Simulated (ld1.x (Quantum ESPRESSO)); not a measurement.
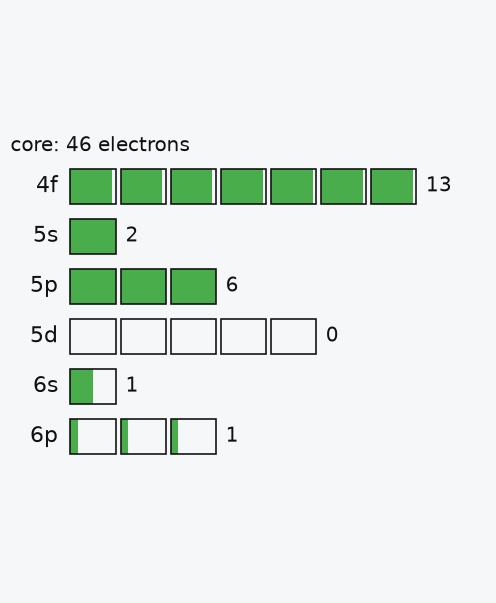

The valence shells of the reference configuration: a box for each of the 2l + 1 orbitals, shaded by the share of the shell that is filled, with the electron count at the right.

## Tm: pseudopotential generation (part 1 of 2)

Thulium (Tm, Z = 69), core [Kr] 4d10, reference valence 4f13 5s2 5p6 5d0 6s1 6p1, valence charge 23. Computed at this level: TM potential, LDA (PZ), scalar-relativistic, made with ld1.x (Quantum ESPRESSO) 7.5.

**The input**
```
 &input
   title='Tm', zed=69., rel=1, dft='PZ', iswitch=3,
   config='[Xe] 4f13 5d0 6s1 6p1',
   nld=4, rlderiv=4.00, eminld=-6.0, emaxld=5.0, deld=0.02
 /
 &inputp
   pseudotype=2, tm=.true., lloc=-1, rcloc=1.90,
   nlcc=.true., new_core_ps=.true., rcore=1.08,
   file_pseudopw='Tm.UPF', file_wfcaegen='ae.wfc', file_wfcncgen='nc.wfc', file_beta='beta', file_chi='chi'
 /
4
5S  1  0   2.00   0.00  1.30  1.30  0.0
5P  2  1   6.00   0.00  1.90  1.90  0.0
5D  3  2   0.00   0.00  3.70  3.70  0.0
4F  4  3  13.00   0.00  0.90  0.90  0.0
 &test
   configts(1)='4f13 5s2 5p6 5d0 6s1 6p1'
 /
```

**Input of the test run**
```
 &input
   title='Tm', zed=69., rel=1, dft='PZ', iswitch=2,
   config='[Xe] 4f13 5d0 6s1 6p1'
 /
 &test
   file_pseudo='Tm.UPF', nconf=10,
   configts(1)='4f13 5s2 5p6 5d0 6s1 6p1',
   configts(2)='4f13 5s2 5p6 5d0 6s2 6p0',
   configts(3)='4f13 5s2 5p6 5d0 6s1 6p0',
   configts(4)='4f13 5s2 5p6 5d0 6s0 6p0',
   configts(5)='4f12 5s2 5p6 5d0 6s0 6p0',
   configts(6)='4f13 5s2 5p6 5d0.5 6s1.5 6p0',
   configts(7)='4f13 5s2 5p5 5d0 6s2 6p0',
   configts(8)='4f13 5s2 5p6 5d0 6s1.5 6p0',
   configts(9)='4f13 5s2 5p6 5d0 6s1 6p1', lsdts(9)=1,
   configts(10)='4f13 5s2 5p6 5d0 6s2 6p0', lsdts(10)=1
 /
```

Hardware: 1 CPU thread, shared host.

Command:
```bash
ld1.x < Tm.in > Tm.out
```

**The program's output**
```
     Program LD1 v.7.5
     --------------------------- All-electron run ----------------------------

     Tm
     scalar relativistic calculation

     atomic number is 69.00
     dft =PZ   lsd =0 sic =0 latt =0  beta=0.20 tr2=1.0E-14
     Exchange-correlation= PZ
                           (   1   1   0   0   0   0   0)
     mesh =1269 r(mesh) = 101.07810 a.u. xmin = -7.00 dx = 0.01250
     1 Ry =  13.60569312 eV, c = 137.03599908

     n l     nl                  e(Ry)          e(Ha)          e(eV)
     1 0     1S 1( 2.00)     -4354.1102     -2177.0551    -59240.6867
     2 0     2S 1( 2.00)      -734.7825      -367.3913     -9997.2257
     2 1     2P 1( 6.00)      -649.0220      -324.5110     -8830.3945
     3 0     3S 1( 2.00)      -165.1851       -82.5925     -2247.4573
     3 1     3P 1( 6.00)      -139.2198       -69.6099     -1894.1814
     4 0     4S 1( 2.00)       -32.5863       -16.2931      -443.3588
     4 1     4P 1( 6.00)       -24.0502       -12.0251      -327.2200
     3 2     3D 1(10.00)      -107.1084       -53.5542     -1457.2845
     5 0     5S 1( 2.00)        -4.0537        -2.0268       -55.1529
     5 1     5P 1( 6.00)        -2.1056        -1.0528       -28.6484
     4 2     4D 1(10.00)       -12.7160        -6.3580      -173.0098
     4 3     4F 1(13.00)        -0.3585        -0.1793        -4.8780
     5 2     5D 1( 0.00)        -0.1518        -0.0759        -2.0658
     6 0     6S 1( 1.00)        -0.3638        -0.1819        -4.9497
     6 1     6P 1( 1.00)        -0.1366        -0.0683        -1.8582

     final scf error:  2.0E-15 reached in  35 iterations

     Etot =  -27117.840492 Ry,  -13558.920246 Ha, -368957.015896 eV

     Ekin =   29472.039175 Ry,   14736.019587 Ha,  400987.520717 eV
     Encl =  -66664.220656 Ry,  -33332.110328 Ha, -907012.928534 eV
     Eh   =   10627.634465 Ry,    5313.817232 Ha,  144596.333153 eV
     Exc  =    -553.293475 Ry,    -276.646738 Ha,   -7527.941233 eV

     normalization and overlap integrals

     s(1S/1S) =  1.000000  <r> =   0.0200  <r2> =    0.0005  r(max) =   0.0126
     s(2S/2S) =  1.000000  <r> =   0.0849  <r2> =    0.0085  r(max) =   0.0718
     s(2P/2P) =  1.000000  <r> =   0.0754  <r2> =    0.0069  r(max) =   0.0588
     s(3S/3S) =  1.000000  <r> =   0.2212  <r2> =    0.0559  r(max) =   0.2026
     s(3P/3P) =  1.000000  <r> =   0.2205  <r2> =    0.0563  r(max) =   0.2001
     s(4S/4S) =  1.000000  <r> =   0.4981  <r2> =    0.2802  r(max) =   0.4623
     s(4P/4P) =  1.000000  <r> =   0.5288  <r2> =    0.3183  r(max) =   0.4860
     s(3D/3D) =  1.000000  <r> =   0.1999  <r2> =    0.0469  r(max) =   0.1638
     s(5S/5S) =  1.000000  <r> =   1.2295  <r2> =    1.7054  r(max) =   1.0952
     s(5P/5P) =  1.000000  <r> =   1.4723  <r2> =    2.4769  r(max) =   1.2566
     s(4D/4D) =  1.000000  <r> =   0.5719  <r2> =    0.3801  r(max) =   0.4983
     s(4F/4F) =  1.000000  <r> =   0.8077  <r2> =    0.9128  r(max) =   0.4921
     s(5D/5D) =  1.000000  <r> =   3.1982  <r2> =   13.0853  r(max) =   2.0460
     s(6S/6S) =  1.000000  <r> =   3.8016  <r2> =   16.4885  r(max) =   3.1689
     s(6P/6P) =  1.000000  <r> =   5.4774  <r2> =   34.5146  r(max) =   4.4969

     ------------------------ End of All-electron run ------------------------

     --------------------- Generating NC pseudopotential ---------------------

      Generating local potential from pseudized AE potential:
      Matching radius rcloc =   1.9000

      Local pseudo, rcloc= 1.898 Estimated cut-off energy=     6.87 Ry

      Computing core charge for nlcc:

       r > 1.08 : true rho core
      Core charge pseudized with two Bessel functions
      Integrated core pseudo-charge :  12.09

      Wfc   5S  rcut= 1.305  Using Troullier-Martins method

      Wfc   5P  rcut= 1.898  Using Troullier-Martins method

      Wfc   5D  rcut= 3.728  Using Troullier-Martins method

      Wfc   4F  rcut= 0.897  Using Troullier-Martins method

     ------------------- End of pseudopotential generation -------------------

     --------------------------- All-electron run ----------------------------

     Tm
     scalar relativistic calculation

     atomic number is 69.00
     dft =PZ   lsd =0 sic =0 latt =0  beta=0.20 tr2=1.0E-14
     Exchange-correlation= PZ
                           (   1   1   0   0   0   0   0)
     mesh =1269 r(mesh) = 101.07810 a.u. xmin = -7.00 dx = 0.01250
     1 Ry =  13.60569312 eV, c = 137.03599908

     n l     nl                  e(Ry)          e(Ha)          e(eV)
     1 0     1S 1( 2.00)     -4354.1102     -2177.0551    -59240.6867
     2 0     2S 1( 2.00)      -734.7825      -367.3913     -9997.2257
     2 1     2P 1( 6.00)      -649.0220      -324.5110     -8830.3945
     3 0     3S 1( 2.00)      -165.1851       -82.5925     -2247.4573
     3 1     3P 1( 6.00)      -139.2198       -69.6099     -1894.1814
     4 0     4S 1( 2.00)       -32.5863       -16.2931      -443.3588
     4 1     4P 1( 6.00)       -24.0502       -12.0251      -327.2200
     3 2     3D 1(10.00)      -107.1084       -53.5542     -1457.2845
     5 0     5S 1( 2.00)        -4.0537        -2.0268       -55.1529
     5 1     5P 1( 6.00)        -2.1056        -1.0528       -28.6484
     4 2     4D 1(10.00)       -12.7160        -6.3580      -173.0098
     4 3     4F 1(13.00)        -0.3585        -0.1793        -4.8780
     5 2     5D 1( 0.00)        -0.1518        -0.0759        -2.0658
     6 0     6S 1( 1.00)        -0.3638        -0.1819        -4.9497
     6 1     6P 1( 1.00)        -0.1366        -0.0683        -1.8582

     final scf error:  2.0E-15 reached in  35 iterations

     Etot =  -27117.840492 Ry,  -13558.920246 Ha, -368957.015896 eV

     Ekin =   29472.039175 Ry,   14736.019587 Ha,  400987.520717 eV
     Encl =  -66664.220656 Ry,  -33332.110328 Ha, -907012.928534 eV
     Eh   =   10627.634465 Ry,    5313.817232 Ha,  144596.333153 eV
     Exc  =    -553.293475 Ry,    -276.646738 Ha,   -7527.941233 eV

     normalization and overlap integrals

     s(1S/1S) =  1.000000  <r> =   0.0200  <r2> =    0.0005  r(max) =   0.0126
     s(2S/2S) =  1.000000  <r> =   0.0849  <r2> =    0.0085  r(max) =   0.0718
     s(2P/2P) =  1.000000  <r> =   0.0754  <r2> =    0.0069  r(max) =   0.0588
     s(3S/3S) =  1.000000  <r> =   0.2212  <r2> =    0.0559  r(max) =   0.2026
     s(3P/3P) =  1.000000  <r> =   0.2205  <r2> =    0.0563  r(max) =   0.2001
     s(4S/4S) =  1.000000  <r> =   0.4981  <r2> =    0.2802  r(max) =   0.4623
     s(4P/4P) =  1.000000  <r> =   0.5288  <r2> =    0.3183  r(max) =   0.4860
     s(3D/3D) =  1.000000  <r> =   0.1999  <r2> =    0.0469  r(max) =   0.1638
     s(5S/5S) =  1.000000  <r> =   1.2295  <r2> =    1.7054  r(max) =   1.0952
     s(5P/5P) =  1.000000  <r> =   1.4723  <r2> =    2.4769  r(max) =   1.2566
     s(4D/4D) =  1.000000  <r> =   0.5719  <r2> =    0.3801  r(max) =   0.4983
     s(4F/4F) =  1.000000  <r> =   0.8077  <r2> =    0.9128  r(max) =   0.4921
     s(5D/5D) =  1.000000  <r> =   3.1982  <r2> =   13.0853  r(max) =   2.0460
     s(6S/6S) =  1.000000  <r> =   3.8016  <r2> =   16.4885  r(max) =   3.1689
     s(6P/6P) =  1.000000  <r> =   5.4774  <r2> =   34.5146  r(max) =   4.4969

     ------------------------ End of All-electron run ------------------------

     Computing logarithmic derivative in   3.99348
     Computing logarithmic derivative in   3.99348
     Computing the partial wave expansion
     R is outside the sphere for l=    0 j= 0.00
     R is outside the sphere for l=    1 j= 0.00
     R is outside the sphere for l=    2 j= 0.00
     R is outside the sphere for l=    3 j= 0.00

     ---------------------- Testing the pseudopotential ----------------------

     Tm
     scalar relativistic calculation

     atomic number is 69.00   valence charge is 23.00
     dft =PZ   lsd =0 sic =0 latt =0  beta=0.20 tr2=1.0E-14
     mesh =1269 r(mesh) = 101.07810 xmin = -7.00 dx = 0.01250

     n l     nl             e AE (Ry)        e PS (Ry)    De AE-PS (Ry)
     4 3     4F   1(13.00)       -0.35853       -0.35840       -0.00012
     1 0     5S   1( 2.00)       -4.05366       -4.05371        0.00005
     2 1     5P   1( 6.00)       -2.10562       -2.10563        0.00001
     3 2     5D   1( 0.00)       -0.15183       -0.15183        0.00000
     2 0     6S   1( 1.00)       -0.36380       -0.35281       -0.01099  !
     3 1     6P   1( 1.00)       -0.13657       -0.13590       -0.00067

     eps = 4.8E-16  iter = 19

     Etot =  -27117.840492 Ry,  -13558.920246 Ha, -368957.015896 eV
     Etotps =  -458.760296 Ry,    -229.380148 Ha,   -6241.751800 eV

     Ekin =     566.649377 Ry,     283.324688 Ha,    7709.657526 eV
     Encl =    -937.082316 Ry,    -468.541158 Ha,  -12749.654423 eV
     Ehrt =     415.853141 Ry,     207.926571 Ha,    5657.970227 eV
     Ecxc =     -77.116725 Ry,     -38.558362 Ha,   -1049.226491 eV
     (Ecc =     -24.746390 Ry,     -12.373195 Ha,    -336.691788 eV)
     Epseu=    -427.063773 Ry,    -213.531886 Ha,   -5810.498639 eV

     ---------------------- End of pseudopotential test ----------------------
```

**Output of the test run (extracts)**
```
     ---------------------- Testing the pseudopotential ----------------------

     Tm
     scalar relativistic calculation

     atomic number is 69.00   valence charge is 23.00
     dft =PZ   lsd =0 sic =0 latt =0  beta=0.20 tr2=1.0E-14
     mesh =1269 r(mesh) = 101.07810 xmin = -7.00 dx = 0.01250

     n l     nl             e AE (Ry)        e PS (Ry)    De AE-PS (Ry)
     4 3     4F   1(13.00)       -0.35853       -0.35840       -0.00012
     1 0     5S   1( 2.00)       -4.05366       -4.05371        0.00005
     2 1     5P   1( 6.00)       -2.10562       -2.10563        0.00001
     3 2     5D   1( 0.00)       -0.15183       -0.15183        0.00000
     2 0     6S   1( 1.00)       -0.36380       -0.35281       -0.01099  !
     3 1     6P   1( 1.00)       -0.13657       -0.13590       -0.00067

     eps = 9.3E-15  iter = 16

     Etot =  -27117.840492 Ry,  -13558.920246 Ha, -368957.015895 eV
     Etotps =  -458.760295 Ry,    -229.380148 Ha,   -6241.751792 eV

     Ekin =     566.649376 Ry,     283.324688 Ha,    7709.657522 eV
     Encl =    -937.082316 Ry,    -468.541158 Ha,  -12749.654422 eV
     Ehrt =     415.853141 Ry,     207.926571 Ha,    5657.970225 eV
     Ecxc =     -77.116725 Ry,     -38.558362 Ha,   -1049.226491 eV
     (Ecc =     -24.746390 Ry,     -12.373195 Ha,    -336.691788 eV)
     Epseu=    -427.063772 Ry,    -213.531886 Ha,   -5810.498626 eV

     ---------------------- End of pseudopotential test ----------------------

     ---------------------- Testing the pseudopotential ----------------------

     Tm
     scalar relativistic calculation

     atomic number is 69.00   valence charge is 23.00
     dft =PZ   lsd =0 sic =0 latt =0  beta=0.20 tr2=1.0E-14
     mesh =1269 r(mesh) = 101.07810 xmin = -7.00 dx = 0.01250

     n l     nl             e AE (Ry)        e PS (Ry)    De AE-PS (Ry)
     4 3     4F   1(13.00)       -0.24354       -0.25562        0.01208  !
     1 0     5S   1( 2.00)       -3.93488       -3.94667        0.01179  !
     2 1     5P   1( 6.00)       -1.98802       -1.99937        0.01135  !
     3 2     5D   1( 0.00)       -0.07011       -0.07780        0.00769  !
     2 0     6S   1( 2.00)       -0.29669       -0.29197       -0.00472
     3 1     6P   1( 0.00)       -0.08604       -0.09574        0.00970  !

     eps = 6.8E-15  iter = 18

     Etot =  -27118.058820 Ry,  -13559.029410 Ha, -368959.986401 eV
     Etotps =  -458.967047 Ry,    -229.483523 Ha,   -6244.564792 eV
     dEtot_ae =      -0.218328 Ry
     dEtot_ps =      -0.206752 Ry,   Delta E=      -0.011576 Ry

     Ekin =     566.375197 Ry,     283.187599 Ha,    7705.927126 eV
     Encl =    -939.473212 Ry,    -469.736606 Ha,  -12782.184219 eV
     Ehrt =     418.175819 Ry,     209.087909 Ha,    5689.571861 eV
     Ecxc =     -77.202782 Ry,     -38.601391 Ha,   -1050.397366 eV
     (Ecc =     -24.746390 Ry,     -12.373195 Ha,    -336.691788 eV)
     Epseu=    -426.842068 Ry,    -213.421034 Ha,   -5807.482195 eV

     ---------------------- End of pseudopotential test ----------------------

     ---------------------- Testing the pseudopotential ----------------------

     Tm
     scalar relativistic calculation

     atomic number is 69.00   valence charge is 23.00
     dft =PZ   lsd =0 sic =0 latt =0  beta=0.20 tr2=1.0E-14
     mesh =1269 r(mesh) = 101.07810 xmin = -7.00 dx = 0.01250

     n l     nl             e AE (Ry)        e PS (Ry)    De AE-PS (Ry)
     4 3     4F   1(13.00)       -0.73918       -0.74601        0.00683  !
     1 0     5S   1( 2.00)       -4.43616       -4.44301        0.00685  !
     2 1     5P   1( 6.00)       -2.48777       -2.49419        0.00642  !
     3 2     5D   1( 0.00)       -0.50325       -0.51492        0.01166  !
     2 0     6S   1( 1.00)       -0.69437       -0.69882        0.00445
     3 1     6P   1( 0.00)       -0.41509       -0.44251        0.02742  !

     eps = 5.5E-15  iter = 11

     Etot =  -27117.567764 Ry,  -13558.783882 Ha, -368953.305244 eV
     Etotps =  -458.476676 Ry,    -229.238338 Ha,   -6237.892959 eV
     dEtot_ae =       0.272728 Ry
     dEtot_ps =       0.283619 Ry,   Delta E=      -0.010891 Ry

     Ekin =     566.722869 Ry,     283.361435 Ha,    7710.657447 eV
     Encl =    -928.195770 Ry,    -464.097885 Ha,  -12628.746809 eV
     Ehrt =     407.170880 Ry,     203.585440 Ha,    5539.842047 eV
     Ecxc =     -76.829510 Ry,     -38.414755 Ha,   -1045.318734 eV
     (Ecc =     -24.746390 Ry,     -12.373195 Ha,    -336.691788 eV)
     Epseu=    -427.345146 Ry,    -213.672573 Ha,   -5814.326911 eV

     ---------------------- End of pseudopotential test ----------------------

     ---------------------- Testing the pseudopotential ----------------------

     Tm
     scalar relativistic calculation

     atomic number is 69.00   valence charge is 23.00
     dft =PZ   lsd =0 sic =0 latt =0  beta=0.20 tr2=1.0E-14
     mesh =1269 r(mesh) = 101.07810 xmin = -7.00 dx = 0.01250

     n l     nl             e AE (Ry)        e PS (Ry)    De AE-PS (Ry)
     4 3     4F   1(13.00)       -1.31373       -1.31349       -0.00024
     1 0     5S   1( 2.00)       -5.01873       -5.01815       -0.00058
     2 1     5P   1( 6.00)       -3.06610       -3.06569       -0.00041
     3 2     5D   1( 0.00)       -1.00100       -1.02575        0.02475  !
     2 0     6S   1( 0.00)       -1.10803       -1.15405        0.04602  !
     3 1     6P   1( 0.00)       -0.75108       -0.84474        0.09366  !

     eps = 4.3E-15  iter = 11

     Etot =  -27116.662772 Ry,  -13558.331386 Ha, -368940.992193 eV
     Etotps =  -457.553315 Ry,    -228.776657 Ha,   -6225.329989 eV
     dEtot_ae =       1.177720 Ry
     dEtot_ps =       1.206980 Ry,   Delta E=      -0.029260 Ry

     Ekin =     567.132854 Ry,     283.566427 Ha,    7716.235566 eV
     Encl =    -915.115119 Ry,    -457.557560 Ha,  -12450.775483 eV
     Ehrt =     394.928201 Ry,     197.464101 Ha,    5373.271913 eV
     Ecxc =     -76.423560 Ry,     -38.211780 Ha,   -1039.795511 eV
     (Ecc =     -24.746390 Ry,     -12.373195 Ha,    -336.691788 eV)
     Epseu=    -428.075690 Ry,    -214.037845 Ha,   -5824.266473 eV

     ---------------------- End of pseudopotential test ----------------------

     ---------------------- Testing the pseudopotential ----------------------

     Tm
     scalar relativistic calculation

     atomic number is 69.00   valence charge is 23.00
     dft =PZ   lsd =0 sic =0 latt =0  beta=0.20 tr2=1.0E-14
     mesh =1269 r(mesh) = 101.07810 xmin = -7.00 dx = 0.01250

     n l     nl             e AE (Ry)        e PS (Ry)    De AE-PS (Ry)
     4 3     4F   1(12.00)       -2.65280       -2.68570        0.03290  !
     1 0     5S   1( 2.00)       -6.18572       -6.17772       -0.00801  !
     2 1     5P   1( 6.00)       -4.15370       -4.15055       -0.00315
     3 2     5D   1( 0.00)       -1.85602       -1.84068       -0.01534  !
     2 0     6S   1( 0.00)       -1.75984       -1.79534        0.03550  !
     3 1     6P   1( 0.00)       -1.30062       -1.40037        0.09975  !

     eps = 7.0E-15  iter = 11

     Etot =  -27114.695986 Ry,  -13557.347993 Ha, -368914.232704 eV
     Etotps =  -455.575862 Ry,    -227.787931 Ha,   -6198.425366 eV
     dEtot_ae =       3.144507 Ry
     dEtot_ps =       3.184434 Ry,   Delta E=      -0.039927 Ry

     Ekin =     550.814706 Ry,     275.407353 Ha,    7494.215863 eV
     Encl =    -884.630443 Ry,    -442.315221 Ha,  -12036.010330 eV
     Ehrt =     368.605301 Ry,     184.302650 Ha,    5015.130609 eV
     Ecxc =     -74.777999 Ry,     -37.388999 Ha,   -1017.406506 eV
     (Ecc =     -24.746390 Ry,     -12.373195 Ha,    -336.691788 eV)
     Epseu=    -415.587427 Ry,    -207.793714 Ha,   -5654.355002 eV

     ---------------------- End of pseudopotential test ----------------------

     ---------------------- Testing the pseudopotential ----------------------

     Tm
     scalar relativistic calculation

     atomic number is 69.00   valence charge is 23.00
     dft =PZ   lsd =0 sic =0 latt =0  beta=0.20 tr2=1.0E-14
     mesh =1269 r(mesh) = 101.07810 xmin = -7.00 dx = 0.01250

     n l     nl             e AE (Ry)        e PS (Ry)    De AE-PS (Ry)
     4 3     4F   1(13.00)       -0.22233       -0.23408        0.01175  !
     1 0     5S   1( 2.00)       -3.91075       -3.92082        0.01007  !
     2 1     5P   1( 6.00)       -1.96579       -1.97526        0.00947  !
     3 2     5D   1( 0.50)       -0.06368       -0.07060        0.00692  !
     2 0     6S   1( 1.50)       -0.29329       -0.28890       -0.00439
     3 1     6P   1( 0.00)       -0.08858       -0.09692        0.00834  !

     eps = 3.2E-15  iter = 15

     Etot =  -27117.944790 Ry,  -13558.972395 Ha, -368958.434944 eV
     Etotps =  -458.858851 Ry,    -229.429426 Ha,   -6243.092719 eV
     dEtot_ae =      -0.104298 Ry
     dEtot_ps =      -0.098556 Ry,   Delta E=      -0.005742 Ry

     Ekin =     566.478135 Ry,     283.239067 Ha,    7707.327664 eV
     Encl =    -940.033851 Ry,    -470.016925 Ha,  -12789.812101 eV
     Ehrt =     418.673918 Ry,     209.336959 Ha,    5696.348842 eV
     Ecxc =     -77.219721 Ry,     -38.609861 Ha,   -1050.627829 eV
     (Ecc =     -24.746390 Ry,     -12.373195 Ha,    -336.691788 eV)
     Epseu=    -426.757332 Ry,    -213.378666 Ha,   -5806.329294 eV

     ---------------------- End of pseudopotential test ----------------------
```

(Continued in part 2.) Outcome of the run: generated; the pseudo-atom misses its reference levels by up to 0.15 eV (6s, which has no pseudo-wave of its own).

Time and hardware: the calculation behind this took 3.5 s (wall time) on one thread (processor not recorded).
